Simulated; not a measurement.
**Tm³⁺ in [Xe] 4f10 6s2: an all-electron calculation**

Wanted: eigenvalues, radial structure and energy terms of the thulium ion Tm3+.

The numbers are computed with a radial shooting solver on a logarithmic mesh, Libxc functionals (scalar-relativistic Kohn-Sham, PBE, spin-polarised, spherical densities, finite nucleus; open shells are filled with parallel spins first), except any that are marked as measured or tabulated.

**1. Starting point**

| Property | Result |
| --- | --- |
| element | thulium (Z = 69) |
| charge | +3 |
| electrons | 66 |
| configuration | [Xe] 4f10 6s2 |
| nuclear rms radius | 5.2256 fm |

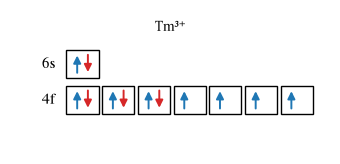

Outer shells as boxes.

In the logs a row gives level, spin channel, occupation and eigenvalue; Etot, Ekin, Encl (electron-nucleus), Eh (Hartree) and Exc are energies, all in hartree; err is the last residual, it the number of iterations.

**2. The run**

Input:

```text
Z 69
configuration [Xe] 4f10 6s2 5d0 6p0 7s0 5f0
relativity scalar-relativistic
functional pbe,pbe
spin polarised
nucleus finite rms 5.2256 fm
c 137.035999084
```

Launch:

```console
$ python run_ks.py task.json out
```

The same process makes all the runs of this session.

Standard output:

```text
1s      1   1.0000       -2180.41244518
2s      1   1.0000        -369.69156737
2p      1   3.0000        -326.70030105
3s      1   1.0000         -84.88810701
3p      1   3.0000         -71.86640542
3d      1   5.0000         -55.76473028
4s      1   1.0000         -18.53532922
4p      1   3.0000         -14.23425896
4d      1   5.0000          -8.51676138
4f      1   7.0000          -2.20878765
5s      1   1.0000          -3.67285726
5p      1   3.0000          -2.56812009
6s      1   1.0000          -1.06107526
5d      1   0.0000          -1.24268639
6p      1   0.0000          -0.80246262
7s      1   0.0000          -0.47370030
5f      1   0.0000          -0.42401259
1s      2   1.0000       -2180.41243765
2s      2   1.0000        -369.68960961
2p      2   3.0000        -326.69886613
3s      2   1.0000         -84.81337244
3p      2   3.0000         -71.79170765
3d      2   5.0000         -55.70781606
4s      2   1.0000         -18.38436860
4p      2   3.0000         -14.08651897
4d      2   5.0000          -8.37237566
4f      2   3.0000          -2.07436786
5s      2   1.0000          -3.61022299
5p      2   3.0000          -2.52273984
6s      2   1.0000          -1.05245712
5d      2   0.0000          -1.22180614
6p      2   0.0000          -0.79641859
7s      2   0.0000          -0.47140651
5f      2   0.0000          -0.42213625
Etot -13562.991980833724
Ekin 14739.865567983477
Encl -33198.92893147677
Eh 5178.905566100599
Exc -282.83418344103364
err 6.283683704153206e-09
it 16
```

It took 0.41 s on 1 thread of Arm Neoverse N1, shared host; peak memory 0.24 GiB.

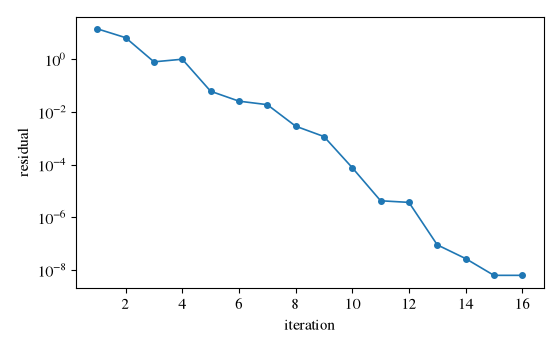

Residual of the self-consistent cycle.

**3. Radial structure**

From the orbitals of this run (lengths in bohr):

```tsv
level	occupation	energy (eV)	<r>	outermost maximum (interpolated)	90 % within	nodes
1s up	1	-59332	0.02001	0.0126	0.0363	0
1s down	1	-59332	0.02001	0.0126	0.0363	0
2s up	1	-10059.8	0.08489	0.0719	0.131	1
2s down	1	-10059.8	0.08489	0.0719	0.131	1
2p up	3	-8890.0	0.07542	0.0585	0.123	0
2p down	3	-8889.9	0.07542	0.0585	0.123	0
3s up	1	-2309.9	0.2211	0.203	0.324	2
3s down	1	-2307.9	0.2209	0.203	0.324	2
3p up	3	-1955.6	0.2204	0.200	0.330	1
3p down	3	-1953.6	0.2203	0.200	0.329	1
3d up	5	-1517.4	0.2000	0.163	0.311	0
3d down	5	-1515.9	0.1998	0.163	0.311	0
4s up	1	-504.37	0.4960	0.464	0.712	3
4s down	1	-500.26	0.4962	0.464	0.712	3
4p up	3	-387.33	0.5254	0.485	0.763	2
4p down	3	-383.31	0.5258	0.485	0.764	2
4d up	5	-231.75	0.5645	0.499	0.846	1
4d down	5	-227.82	0.5654	0.499	0.848	1
5s up	1	-99.944	1.159	1.06	1.66	4
5s down	1	-98.239	1.167	1.06	1.67	4
5p up	3	-69.882	1.326	1.18	1.92	3
5p down	3	-68.647	1.338	1.19	1.94	3
4f up	7	-60.104	0.6806	0.483	1.13	0
4f down	3	-56.446	0.6910	0.485	1.15	0
5d up	0	-33.815	1.798	1.51	2.69	2
5d down	0	-33.247	1.822	1.53	2.73	2
6s up	1	-28.873	2.700	2.50	3.82	5
6s down	1	-28.639	2.718	2.52	3.84	5
6p up	0	-21.836	3.180	2.94	4.51	4
6p down	0	-21.672	3.202	2.96	4.54	4
5f up	0	-11.538	3.850	3.32	5.73	1
5f down	0	-11.487	3.884	3.36	5.78	1
```

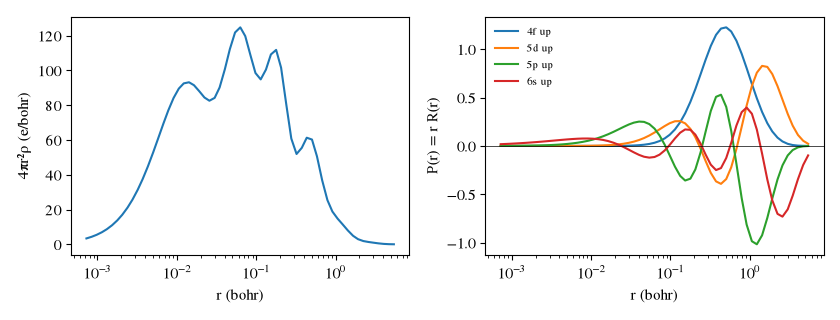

Left: shells in the radial density. Right: radial functions of the outer levels.

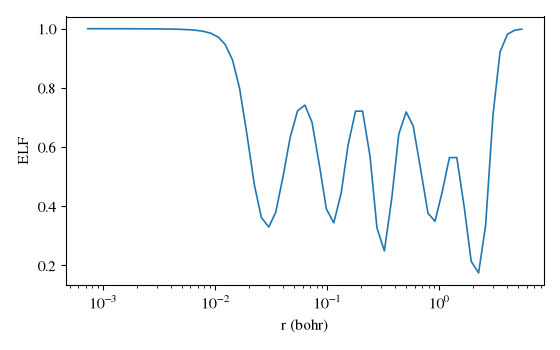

Electron localisation function against radius.

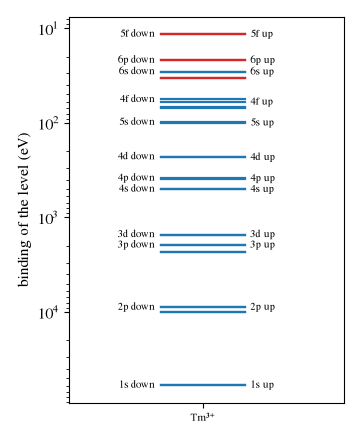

Level scheme on a logarithmic scale; filled levels blue, empty ones red.

Radial Coulomb (F) and exchange (G) integrals, eV:

```tsv
integral	shells	value
F0	6s, 6s	9.056
F0	6s, 4f	11.787
G3	6s, 4f	0.473
F0	6s, 5p	11.008
G1	6s, 5p	0.991
F0	6s, 5d	10.403
G2	6s, 5d	2.640
F0	4f, 4f	36.844
F2	4f, 4f	17.778
F4	4f, 4f	11.207
```

X-ray form factor f at sin θ/λ (1/Å): 0.05: 65.21, 0.15: 60.17, 0.25: 53.75, 0.4: 44.66, 0.6: 35.02, 1: 23.12, 1.5: 16.30.

**4. What came out**

| quantity | value |
| --- | --- |
| total energy | -13562.9920 hartree |
| exchange-correlation share of it | 2.09 % |
| −T/E | 1.0868 |
| highest occupied level | 6s down, -28.639 eV |
| most extended occupied level | 6s down, <r> = 2.72 bohr |
| radius at density 0.001 e/bohr³ | 4.12 bohr |
| maxima of the radial density | 4 |

What this shows: 6 principal shells are occupied and 4 maxima appear in the radial density; where shells overlap, one shows as a shoulder or not at all. Relativity lifts −T/E to 1.087. This is not the tabulated ground configuration, so its levels and sizes aren't those of the ground state, and no measured value stands beside it.
